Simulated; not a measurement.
## Electronic structure of C₃H₆OSi in real space

| atom | x (Å) | y (Å) | z (Å) |
| --- | --- | --- | --- |
| C | -0.3629 | -1.0127 | 1.7772 |
| C | -0.8051 | 0.0672 | 1.0939 |
| C | -0.0072 | 0.2135 | -0.1874 |
| O | 1.2131 | -2.6460 | -0.3100 |
| Si | 1.0073 | -1.2281 | 0.5385 |
| H | 0.4131 | -3.0742 | -0.6284 |
| H | 2.3848 | -0.8914 | 0.9910 |
| H | -0.7461 | -1.3774 | 2.7328 |
| H | -1.5993 | 0.7613 | 1.4086 |
| H | 0.4745 | 1.1953 | -0.3280 |
| H | -0.5936 | -0.0085 | -1.0948 |

Geometry: PBE0-D3(BJ)/def2-SVP.

Method: isolated molecule in a Gaussian basis; Kohn-Sham density functional theory, functional PBE0.

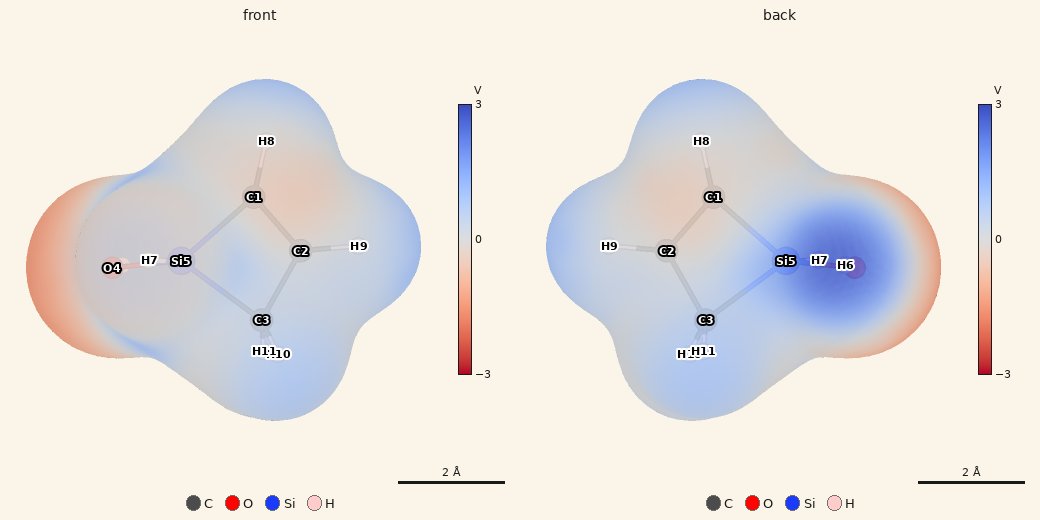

Figure 1. The electrostatic potential painted on the density surface at 0.002 e/bohr³, seen from the front and from behind; red is negative and blue positive.

### Where is the surface potential most negative and most positive?

The most negative region (about −1.4 V) lies over O4, the most positive (about +2.6 V) over H6. O4 is a likely acceptor of a hydrogen bond.

### How polar is the molecule by this calculation?

Its dipole moment is 1.76 D.

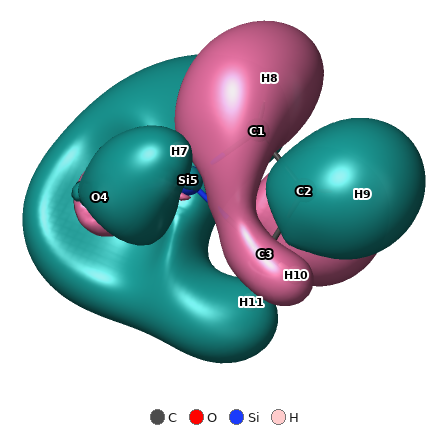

Figure 2. One frontier orbital at ±0.05 Å⁻³ᐟ² (teal and pink are the two phases), seen at a tilt.

### Which orbital is it: HOMO or LUMO?

The LUMO, at −0.52 eV. It lies mainly on C2 (about 30 %), C1 (about 20 %), Si5 (about 15 %) and H6 (about 10 %).

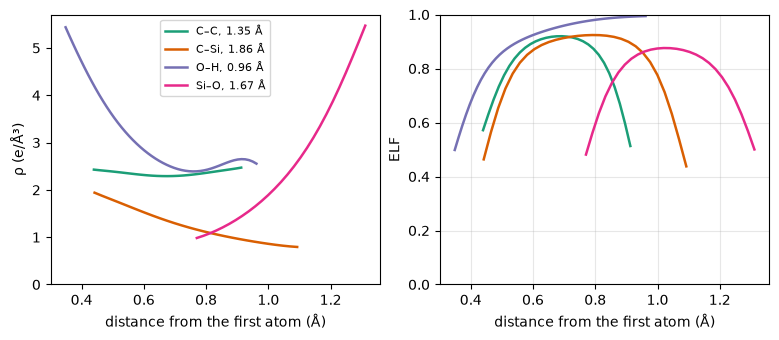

Figure 3. Electron density and electron localisation function along straight lines between neighbouring atoms. The curves leave out the atomic cores.

### Compare the contacts.

C–C (1.35 Å): the density is about 2.3 e/Å³ at the midpoint; the ELF peaks at about 0.90 between the atoms, as expected for localised, covalent bonding.
C–Si (1.86 Å): the density is about 0.93 e/Å³ at the midpoint; the ELF peaks at about 0.90 between the atoms; a covalent bond.
O–H (0.96 Å): ρ at the midpoint is about 3.8 e/Å³; the ELF climbs to about 1 towards the hydrogen, as it does in any bond to H: an ordinary covalent bond to hydrogen.
Si–O (1.67 Å): ρ is about 1.1 e/Å³ halfway; the ELF peaks at about 0.90 between the atoms, as expected for a polar covalent bond.

Run time: the run behind this (11 atoms in its input) took 11 s (wall time) on 2 threads of Intel Xeon at 2.7 GHz. Launch command: `dft run input.yaml --threads 2 --pin off --max-ram 4350MiB --events-out events.jsonl --progress --plain --runs-dir runs`. The host was shared, and the program was a development build.
